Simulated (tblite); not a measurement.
Geometry relaxation, with input and output: C3H8N2SSi (part 1 of 4)

The run: geometry relaxation of C3H8N2SSi, SMILES N[SiH](N)C#CCS. Method and program: GFN2-xTB geometry optimisation, gas phase (tblite 0.8.0).

It belongs to a series of runs on one base structure; here: constitutional isomer.

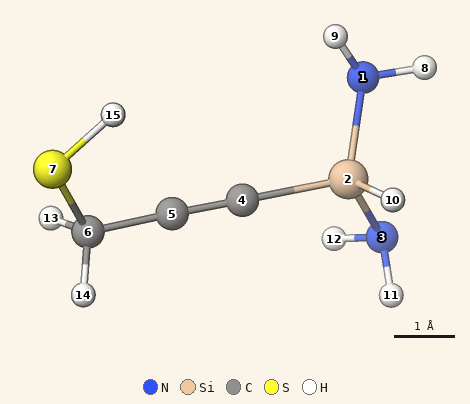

Fig. 1: The input geometry (ball-and-stick view, seen at a tilt; atoms are numbered from 1 in the order of the input).

### Summary

| quantity | value |
| --- | --- |
| outcome | converged |
| total energy | −578.9846 eV |
| hardware | 1 CPU thread, shared host |
| wall time | 0.57 s |
| peak memory | 0.18 GiB |

### The input
```
{"job": {"kind": "relax", "xc": "GFN2-xTB", "basis": "xTB"}, "charge": 0, "multiplicity": 1}
N     -2.209800     1.175500     0.690300
Si    -1.541900     0.266900    -0.690800
N     -2.476700    -1.278100    -0.737200
C      0.235300    -0.105200    -0.443500
C      1.399300    -0.371700    -0.249700
C      2.806200    -0.701600    -0.056500
S      3.729900     0.847400     0.093000
H     -3.185400     1.452200     0.443700
H     -1.645400     1.994100     0.975500
H     -1.683700     0.988100    -1.934400
H     -2.325800    -1.680600    -1.693300
H     -2.019200    -1.916600    -0.039600
H      2.959800    -1.300300     0.898200
H      3.152200    -1.252300    -0.941000
H      2.800900     1.890400     0.157900
```

The first line tells a small driver script what to run in tblite; the rest is the geometry in Å.

Command:
```bash
OMP_NUM_THREADS=1 python <driver script> task.json out
```

### Output
```
step      E/eV     max force
  0    -578.36004    1.919
  1    -578.60533    1.527
  2    -578.59862    5.351
  3    -578.74543    0.892
  4    -578.77297    0.534
  5    -578.81690    0.549
  6    -578.83104    0.388
  7    -578.85170    0.369
  8    -578.86503    0.455
  9    -578.87637    0.345
 10    -578.88317    0.230
 11    -578.88808    0.202
 12    -578.89226    0.160
 13    -578.89593    0.182
 14    -578.89939    0.151
 15    -578.90273    0.170
 16    -578.90530    0.124
 17    -578.90737    0.113
 18    -578.90970    0.133
 19    -578.91253    0.180
 20    -578.91565    0.170
 21    -578.91869    0.137
 22    -578.92132    0.160
 23    -578.92358    0.115
 24    -578.92565    0.123
 25    -578.92751    0.111
 26    -578.92964    0.216
 27    -578.93301    0.300
 28    -578.93804    0.316
 29    -578.94323    0.207
 30    -578.94708    0.123
 31    -578.94944    0.169
 32    -578.95091    0.114
 33    -578.95269    0.146
 34    -578.95442    0.120
 35    -578.95602    0.127
 36    -578.95721    0.097
 37    -578.95846    0.101
 38    -578.96007    0.120
 39    -578.96127    0.090
 40    -578.96245    0.081
 41    -578.96324    0.076
 42    -578.96414    0.082
 43    -578.96530    0.088
 44    -578.96673    0.087
 45    -578.96806    0.086
 46    -578.96915    0.092
 47    -578.97008    0.073
 48    -578.97117    0.094
 49    -578.97239    0.073
 50    -578.97378    0.100
 51    -578.97493    0.086
 52    -578.97577    0.083
 53    -578.97683    0.073
 54    -578.97755    0.054
 55    -578.97803    0.066
 56    -578.97845    0.044
 57    -578.97889    0.042
 58    -578.97938    0.049
 59    -578.97976    0.046
 60    -578.98007    0.064
 61    -578.98036    0.034
 62    -578.98059    0.029
 63    -578.98071    0.028
 64    -578.98083    0.034
 65    -578.98101    0.038
 66    -578.98129    0.047
 67    -578.98162    0.051
 68    -578.98193    0.036
 69    -578.98219    0.034
 70    -578.98242    0.041
 71    -578.98268    0.039
 72    -578.98292    0.035
 73    -578.98310    0.035
 74    -578.98326    0.034
 75    -578.98347    0.035
 76    -578.98377    0.060
 77    -578.98408    0.031
 78    -578.98428    0.029
 79    -578.98435    0.020
 80    -578.98439    0.017
 81    -578.98445    0.018
 82    -578.98453    0.017
 83    -578.98460    0.013
 84    -578.98463    0.009
```

### Trajectory as extended XYZ (Å, eV, eV/Å), 53 of the 85 frames kept, from step=0 to step=84
```
15
Properties=species:S:1:pos:R:3:forces:R:3 step=0 energy=-578.36004
N    -2.2098    1.1755    0.6903   -0.0240   0.1540  -1.1510
Si   -1.5419    0.2669   -0.6908   -1.5190  -0.4040   1.1010
N    -2.4767   -1.2781   -0.7372    1.8550   0.2020  -0.3660
C     0.2353   -0.1052   -0.4435    1.0470  -0.0200   0.3200
C     1.3993   -0.3717   -0.2497   -0.2090  -0.3780   0.0460
C     2.8062   -0.7016   -0.0565   -1.3100  -0.4210   0.5950
S     3.7299    0.8474    0.0930    0.6240   1.3560   0.0880
H    -3.1854    1.4522    0.4437    1.1870  -0.0930   0.6250
H    -1.6454    1.9941    0.9755   -0.7570  -0.7040  -0.2660
H    -1.6837    0.9881   -1.9344   -0.0450   0.0970  -0.4640
H    -2.3258   -1.6806   -1.6933   -0.3570   0.1660   1.3130
H    -2.0192   -1.9166   -0.0396   -0.8560   0.5640  -0.9930
H     2.9598   -1.3003    0.8982   -0.1500   0.5930  -1.0680
H     3.1522   -1.2523   -0.9410    0.1970   0.1290   0.3020
H     2.8009    1.8904    0.1579    0.3190  -1.2420  -0.0830
15
Properties=species:S:1:pos:R:3:forces:R:3 step=2 energy=-578.59862
N    -2.2060    1.1780    0.6478    0.2270  -0.2770   0.1350
Si   -1.5849    0.2521   -0.6561    0.6780   0.4270  -0.8050
N    -2.4081   -1.2604   -0.7483   -0.1580   0.5400   0.1100
C     0.2282   -0.0934   -0.4365    3.5370  -0.6780   0.7970
C     1.4211   -0.3960   -0.2412   -5.2120   1.0120  -0.6680
C     2.7632   -0.7108   -0.0418    1.2850   0.3250  -0.4840
S     3.7547    0.8947    0.0962    0.4280  -0.2560   0.0020
H    -3.1470    1.4514    0.4689   -0.5920   0.2260   0.2080
H    -1.6743    1.9671    0.9654    0.0940   0.0910   0.0740
H    -1.6855    0.9883   -1.9491   -0.0500  -0.2810   0.1490
H    -2.3395   -1.6784   -1.6492   -0.1260  -0.3500  -0.4990
H    -2.0512   -1.9009   -0.0735   -0.0550  -0.5460   0.4320
H     2.9535   -1.2781    0.8594    0.0570  -0.0620   0.2460
H     3.1593   -1.2442   -0.9242    0.1090   0.2120   0.3270
H     2.8120    1.8387    0.1545   -0.2210  -0.3830  -0.0240
15
Properties=species:S:1:pos:R:3:forces:R:3 step=3 energy=-578.74543
N    -2.2031    1.1752    0.6489   -0.0510  -0.1820  -0.0190
Si   -1.5765    0.2551   -0.6635    0.6290   0.3640  -0.5170
N    -2.4094   -1.2540   -0.7469    0.0390   0.0930  -0.0240
C     0.2414   -0.0950   -0.4322   -0.3850   0.2950   0.1530
C     1.3918   -0.3915   -0.2441   -0.0450  -0.1930   0.0960
C     2.7738   -0.7068   -0.0472    0.0380   0.5720  -0.2190
S     3.7582    0.8921    0.0962    0.3150  -0.2420  -0.0150
H    -3.1527    1.4537    0.4709   -0.2000   0.0900   0.2530
H    -1.6739    1.9676    0.9659    0.0760   0.0590   0.0650
H    -1.6858    0.9854   -1.9473   -0.0340  -0.2110   0.0310
H    -2.3405   -1.6819   -1.6540   -0.1560  -0.1590  -0.1220
H    -2.0516   -1.9062   -0.0696   -0.1880  -0.2470   0.1680
H     2.9538   -1.2785    0.8614   -0.0050   0.0550   0.0510
H     3.1600   -1.2419   -0.9204    0.1420   0.1200   0.1270
H     2.8103    1.8346    0.1542   -0.1750  -0.4130  -0.0270
15
Properties=species:S:1:pos:R:3:forces:R:3 step=5 energy=-578.81690
N    -2.2022    1.1666    0.6385   -0.0680   0.0920  -0.0330
Si   -1.5513    0.2730   -0.6881   -0.2330  -0.0310   0.0700
N    -2.3889   -1.2415   -0.7502    0.0990  -0.1680  -0.0840
C     0.2339   -0.0754   -0.4162   -0.0520   0.2440   0.1380
C     1.3749   -0.4039   -0.2391    0.5450   0.0040   0.0650
C     2.7731   -0.6757   -0.0547    0.0280  -0.0600   0.1220
S     3.7841    0.8871    0.0956   -0.0140  -0.1130  -0.0320
H    -3.1586    1.4592    0.4944    0.0080  -0.0940   0.1610
H    -1.6770    1.9620    0.9672    0.0540  -0.0690   0.0370
H    -1.6887    0.9723   -1.9527   -0.0330   0.0410  -0.3820
H    -2.3549   -1.6928   -1.6530   -0.1310   0.0070   0.0290
H    -2.0731   -1.9182   -0.0663   -0.1980   0.0930   0.0100
H     2.9513   -1.2667    0.8531   -0.0370   0.1980  -0.0650
H     3.1713   -1.2305   -0.9078    0.0650   0.1270  -0.0250
H     2.8017    1.7926    0.1516   -0.0350  -0.2700  -0.0110
15
Properties=species:S:1:pos:R:3:forces:R:3 step=6 energy=-578.83104
N    -2.2029    1.1653    0.6338   -0.0210   0.1340   0.0210
Si   -1.5487    0.2773   -0.6934   -0.2700  -0.0890   0.0820
N    -2.3797   -1.2396   -0.7528    0.0270  -0.1470  -0.0610
C     0.2341   -0.0663   -0.4085    0.1780   0.1720   0.1560
C     1.3746   -0.4070   -0.2370    0.3170   0.1550   0.0050
C     2.7735   -0.6681   -0.0551    0.0850  -0.1550   0.1030
S     3.7923    0.8851    0.0951   -0.0640  -0.0940  -0.0320
H    -3.1594    1.4593    0.5046   -0.0420  -0.1080   0.1200
H    -1.6777    1.9587    0.9679    0.0680  -0.0760   0.0370
H    -1.6902    0.9691   -1.9608   -0.0280   0.0490  -0.3840
H    -2.3616   -1.6960   -1.6513   -0.1110   0.0010  -0.0400
H    -2.0833   -1.9201   -0.0658   -0.1560   0.1020   0.0430
H     2.9499   -1.2596    0.8489   -0.0110   0.1410   0.0330
H     3.1758   -1.2247   -0.9037    0.0540   0.0960  -0.0800
H     2.7989    1.7745    0.1505   -0.0270  -0.1820  -0.0030
15
Properties=species:S:1:pos:R:3:forces:R:3 step=8 energy=-578.86503
N    -2.2055    1.1680    0.6246    0.0520   0.0410  -0.0170
Si   -1.5507    0.2845   -0.7064   -0.0280  -0.0750  -0.0080
N    -2.3600   -1.2418   -0.7624   -0.0980   0.0210  -0.0390
C     0.2446   -0.0339   -0.3805    0.2430   0.0570   0.0830
C     1.3848   -0.4008   -0.2330   -0.2110   0.3910  -0.1000
C     2.7822   -0.6574   -0.0543    0.1040  -0.2090  -0.0190
S     3.8090    0.8741    0.0918   -0.0320   0.0640  -0.0120
H    -3.1673    1.4536    0.5363   -0.0700  -0.0970   0.0600
H    -1.6731    1.9485    0.9732    0.0720  -0.0240   0.0430
H    -1.6952    0.9614   -1.9998    0.0090  -0.0860  -0.0830
H    -2.3842   -1.7051   -1.6536   -0.0540  -0.0320  -0.1100
H    -2.1161   -1.9209   -0.0587   -0.0670   0.0680   0.0800
H     2.9475   -1.2381    0.8472    0.0720  -0.0960   0.2610
H     3.1903   -1.2063   -0.9000    0.0370  -0.0640  -0.1600
H     2.7892    1.7220    0.1481   -0.0280   0.0410   0.0200
15
Properties=species:S:1:pos:R:3:forces:R:3 step=10 energy=-578.88317
N    -2.2055    1.1725    0.6199    0.0710  -0.0430  -0.0960
Si   -1.5541    0.2836   -0.7129    0.1240   0.0200  -0.0600
N    -2.3599   -1.2457   -0.7705   -0.0600   0.1060  -0.0260
C     0.2538   -0.0099   -0.3631   -0.0820   0.0830  -0.0280
C     1.3962   -0.3744   -0.2354   -0.0170   0.1540  -0.0350
C     2.7923   -0.6659   -0.0530   -0.0420  -0.0240  -0.0140
S     3.8128    0.8693    0.0889    0.0490   0.0920   0.0030
H    -3.1751    1.4426    0.5556    0.0420  -0.0680   0.0610
H    -1.6642    1.9430    0.9794   -0.0180  -0.0420   0.0050
H    -1.6969    0.9523   -2.0265    0.0310  -0.1800   0.1390
H    -2.3989   -1.7106   -1.6620   -0.0150  -0.0290   0.0070
H    -2.1369   -1.9152   -0.0496   -0.0750   0.0640  -0.0220
H     2.9506   -1.2329    0.8630    0.0420  -0.1030   0.0520
H     3.1993   -1.2018   -0.9100   -0.0210  -0.1210  -0.0120
H     2.7819    1.7010    0.1485   -0.0280   0.0910   0.0270
15
Properties=species:S:1:pos:R:3:forces:R:3 step=11 energy=-578.88808
N    -2.2037    1.1730    0.6165    0.0460  -0.0480  -0.0830
Si   -1.5529    0.2830   -0.7151    0.1030   0.0260  -0.0480
N    -2.3623   -1.2444   -0.7733   -0.0410   0.0820  -0.0250
C     0.2549   -0.0022   -0.3598   -0.1030   0.0820  -0.0440
C     1.3989   -0.3622   -0.2373    0.0980   0.0280   0.0050
C     2.7940   -0.6704   -0.0526   -0.0560   0.0630   0.0020
S     3.8140    0.8709    0.0883    0.0250   0.0420   0.0010
H    -3.1759    1.4376    0.5614    0.0750  -0.0690   0.0550
H    -1.6620    1.9407    0.9812   -0.0260  -0.0390  -0.0020
H    -1.6964    0.9456   -2.0298    0.0310  -0.1610   0.1180
H    -2.4027   -1.7124   -1.6642   -0.0060  -0.0100   0.0510
H    -2.1435   -1.9114   -0.0478   -0.0840   0.0720  -0.0530
H     2.9528   -1.2348    0.8693    0.0050  -0.0510  -0.0750
H     3.2008   -1.2044   -0.9139   -0.0560  -0.0940   0.0730
H     2.7796    1.6996    0.1494   -0.0100   0.0760   0.0260
15
Properties=species:S:1:pos:R:3:forces:R:3 step=13 energy=-578.89593
N    -2.1980    1.1709    0.6064    0.0160  -0.0140   0.0200
Si   -1.5460    0.2831   -0.7208    0.0070  -0.0300   0.0300
N    -2.3664   -1.2369   -0.7789   -0.0370   0.0070  -0.0120
C     0.2567    0.0134   -0.3560    0.0460   0.0330  -0.0380
C     1.4028   -0.3429   -0.2401    0.1170  -0.0910   0.0430
C     2.7942   -0.6721   -0.0522    0.0080   0.1220   0.0190
S     3.8177    0.8759    0.0873   -0.0550  -0.0410  -0.0050
H    -3.1727    1.4259    0.5742    0.0450  -0.0820   0.0180
H    -1.6607    1.9342    0.9837    0.0130  -0.0150   0.0020
H    -1.6941    0.9264   -2.0300    0.0200  -0.0470  -0.0710
H    -2.4093   -1.7158   -1.6640    0.0040   0.0230   0.0350
H    -2.1599   -1.9017   -0.0484   -0.0830   0.0670  -0.0240
H     2.9556   -1.2393    0.8722   -0.0520   0.0390  -0.1700
H     3.1996   -1.2126   -0.9134   -0.0910  -0.0180   0.1280
H     2.7761    1.6994    0.1523    0.0410   0.0470   0.0240
15
Properties=species:S:1:pos:R:3:forces:R:3 step=15 energy=-578.90273
N    -2.1907    1.1674    0.5978    0.0200  -0.0080   0.0970
Si   -1.5374    0.2820   -0.7257   -0.0310  -0.0360   0.0390
N    -2.3715   -1.2278   -0.7855   -0.0500  -0.0130   0.0110
C     0.2642    0.0319   -0.3532    0.1220  -0.0290  -0.0380
C     1.4094   -0.3302   -0.2398   -0.0660  -0.0630   0.0280
C     2.7959   -0.6638   -0.0515    0.0520   0.0350  -0.0020
S     3.8198    0.8782    0.0860   -0.0250  -0.0060  -0.0060
H    -3.1676    1.4088    0.5899   -0.0130  -0.0830  -0.0160
H    -1.6583    1.9265    0.9865    0.0550   0.0220   0.0110
H    -1.6906    0.9039   -2.0375    0.0200   0.0300  -0.1660
H    -2.4167   -1.7185   -1.6622    0.0120   0.0290  -0.0450
H    -2.1839   -1.8887   -0.0493   -0.0690   0.0140   0.0660
H     2.9545   -1.2399    0.8641   -0.0470   0.0420  -0.0200
H     3.1932   -1.2206   -0.9038   -0.0440   0.0220   0.0160
H     2.7753    1.6989    0.1566    0.0630   0.0440   0.0240
15
Properties=species:S:1:pos:R:3:forces:R:3 step=16 energy=-578.90530
N    -2.1873    1.1658    0.5970    0.0360  -0.0270   0.0870
Si   -1.5344    0.2806   -0.7268   -0.0290  -0.0030  -0.0020
N    -2.3757   -1.2249   -0.7880   -0.0400   0.0010   0.0180
C     0.2691    0.0392   -0.3534    0.0600  -0.0390  -0.0470
C     1.4127   -0.3266   -0.2387   -0.1140  -0.0450   0.0150
C     2.7980   -0.6593   -0.0511    0.0260  -0.0180  -0.0110
S     3.8195    0.8784    0.0853    0.0290   0.0360  -0.0050
H    -3.1658    1.3992    0.5959   -0.0150  -0.0710  -0.0170
H    -1.6556    1.9241    0.9881    0.0450   0.0270   0.0070
H    -1.6885    0.8952   -2.0449    0.0270   0.0240  -0.1190
H    -2.4195   -1.7187   -1.6628    0.0180   0.0270  -0.0500
H    -2.1956   -1.8827   -0.0479   -0.0700  -0.0090   0.0800
H     2.9528   -1.2392    0.8602   -0.0260   0.0270   0.0670
H     3.1891   -1.2236   -0.8995   -0.0040   0.0290  -0.0480
H     2.7765    1.7005    0.1591    0.0590   0.0420   0.0230
15
Properties=species:S:1:pos:R:3:forces:R:3 step=18 energy=-578.90970
N    -2.1798    1.1612    0.6017    0.0410  -0.0610   0.0150
Si   -1.5320    0.2786   -0.7287   -0.0190   0.0530  -0.0760
N    -2.3862   -1.2210   -0.7902    0.0030   0.0230   0.0160
C     0.2759    0.0472   -0.3590   -0.1150  -0.0310  -0.0590
C     1.4155   -0.3250   -0.2360   -0.0550  -0.0300  -0.0040
C     2.8012   -0.6546   -0.0506   -0.0550  -0.0610   0.0010
S     3.8200    0.8809    0.0837    0.0870   0.0470  -0.0090
H    -3.1628    1.3799    0.6023    0.0430  -0.0380   0.0110
H    -1.6490    1.9225    0.9906   -0.0150   0.0040  -0.0170
H    -1.6831    0.8833   -2.0608    0.0330  -0.0120   0.0230
H    -2.4210   -1.7164   -1.6659    0.0230   0.0230   0.0170
H    -2.2165   -1.8733   -0.0416   -0.0830  -0.0080   0.0250
H     2.9489   -1.2373    0.8588    0.0170   0.0240   0.1210
H     3.1820   -1.2272   -0.8967    0.0520   0.0450  -0.0870
H     2.7825    1.7093    0.1647    0.0410   0.0210   0.0210
15
Properties=species:S:1:pos:R:3:forces:R:3 step=19 energy=-578.91253
N    -2.1739    1.1565    0.6060    0.0290  -0.0650  -0.0280
Si   -1.5317    0.2784   -0.7314   -0.0120   0.0580  -0.0900
N    -2.3930   -1.2181   -0.7908    0.0250   0.0250   0.0110
C     0.2777    0.0501   -0.3649   -0.1680  -0.0320  -0.0570
C     1.4147   -0.3259   -0.2341    0.0130  -0.0160  -0.0160
C     2.8018   -0.6533   -0.0501   -0.0840  -0.0510   0.0160
S     3.8224    0.8840    0.0825    0.0670   0.0020  -0.0160
H    -3.1596    1.3664    0.6059    0.0790  -0.0180   0.0340
H    -1.6451    1.9219    0.9916   -0.0490  -0.0150  -0.0330
H    -1.6787    0.8763   -2.0708    0.0270  -0.0200   0.0840
H    -2.4207   -1.7139   -1.6675    0.0220   0.0160   0.0640
H    -2.2318   -1.8677   -0.0366   -0.0880   0.0120  -0.0240
H     2.9466   -1.2351    0.8610    0.0390   0.0370   0.0980
H     3.1786   -1.2281   -0.8973    0.0660   0.0620  -0.0620
H     2.7882    1.7164    0.1690    0.0340   0.0050   0.0190
15
Properties=species:S:1:pos:R:3:forces:R:3 step=21 energy=-578.91869
N    -2.1584    1.1422    0.6124   -0.0020  -0.0280  -0.0600
Si   -1.5313    0.2808   -0.7425    0.0030   0.0000  -0.0320
N    -2.4046   -1.2086   -0.7920    0.0140   0.0120  -0.0040
C     0.2767    0.0553   -0.3796   -0.0880  -0.0670  -0.0300
C     1.4095   -0.3276   -0.2315    0.0970   0.0350  -0.0410
C     2.7990   -0.6517   -0.0484   -0.0530   0.0120   0.0350
S     3.8319    0.8902    0.0786   -0.0540  -0.1220  -0.0300
H    -3.1476    1.3350    0.6185    0.0640   0.0070   0.0600
H    -1.6399    1.9185    0.9915   -0.0550  -0.0330  -0.0520
H    -1.6675    0.8589   -2.0902   -0.0050   0.0200   0.0880
H    -2.4202   -1.7083   -1.6667    0.0110  -0.0210   0.0770
H    -2.2740   -1.8540   -0.0273   -0.0700   0.0550  -0.0660
H     2.9436   -1.2265    0.8700    0.0540   0.0610  -0.0020
H     3.1752   -1.2248   -0.8999    0.0470   0.0840   0.0400
H     2.8032    1.7286    0.1796    0.0360  -0.0150   0.0160
15
Properties=species:S:1:pos:R:3:forces:R:3 step=23 energy=-578.92358
N    -2.1456    1.1289    0.6113   -0.0250   0.0210  -0.0090
Si   -1.5295    0.2829   -0.7547    0.0110  -0.0600   0.0460
N    -2.4114   -1.1983   -0.7948   -0.0480  -0.0040  -0.0250
C     0.2746    0.0577   -0.3900    0.0630  -0.0960  -0.0080
C     1.4075   -0.3231   -0.2329    0.0390   0.0480  -0.0450
C     2.7947   -0.6487   -0.0453    0.0390   0.0460   0.0150
S     3.8383    0.8878    0.0734   -0.0700  -0.0870  -0.0230
H    -3.1351    1.3094    0.6366   -0.0300  -0.0040   0.0430
H    -1.6388    1.9122    0.9885    0.0170   0.0020  -0.0400
H    -1.6594    0.8443   -2.1026   -0.0320   0.0850  -0.0030
H    -2.4218   -1.7073   -1.6618    0.0040  -0.0620  -0.0130
H    -2.3164   -1.8391   -0.0233   -0.0360   0.0510   0.0030
H     2.9450   -1.2149    0.8775    0.0220   0.0310  -0.0350
H     3.1770   -1.2163   -0.8985    0.0140   0.0380   0.0750
H     2.8164    1.7325    0.1891    0.0350  -0.0100   0.0190
15
Properties=species:S:1:pos:R:3:forces:R:3 step=24 energy=-578.92565
N    -2.1405    1.1234    0.6102   -0.0230   0.0310   0.0110
Si   -1.5281    0.2822   -0.7593    0.0050  -0.0590   0.0480
N    -2.4163   -1.1938   -0.7971   -0.0680  -0.0070  -0.0400
C     0.2748    0.0569   -0.3949    0.0820  -0.0920  -0.0040
C     1.4088   -0.3188   -0.2349   -0.0050   0.0310  -0.0360
C     2.7939   -0.6462   -0.0434    0.0620   0.0400   0.0010
S     3.8392    0.8839    0.0702   -0.0100  -0.0020  -0.0150
H    -3.1300    1.2972    0.6465   -0.0640  -0.0100   0.0310
H    -1.6378    1.9092    0.9861    0.0420   0.0190  -0.0340
H    -1.6566    0.8393   -2.1082   -0.0370   0.0980  -0.0150
H    -2.4225   -1.7086   -1.6598    0.0030  -0.0730  -0.0430
H    -2.3372   -1.8304   -0.0215   -0.0260   0.0370   0.0380
H     2.9465   -1.2089    0.8802    0.0010   0.0020  -0.0180
H     3.1782   -1.2115   -0.8959    0.0130  -0.0070   0.0550
H     2.8232    1.7341    0.1941    0.0250  -0.0090   0.0210
```

Hardware used: one thread of Arm Neoverse V1. The machine was shared with other jobs.
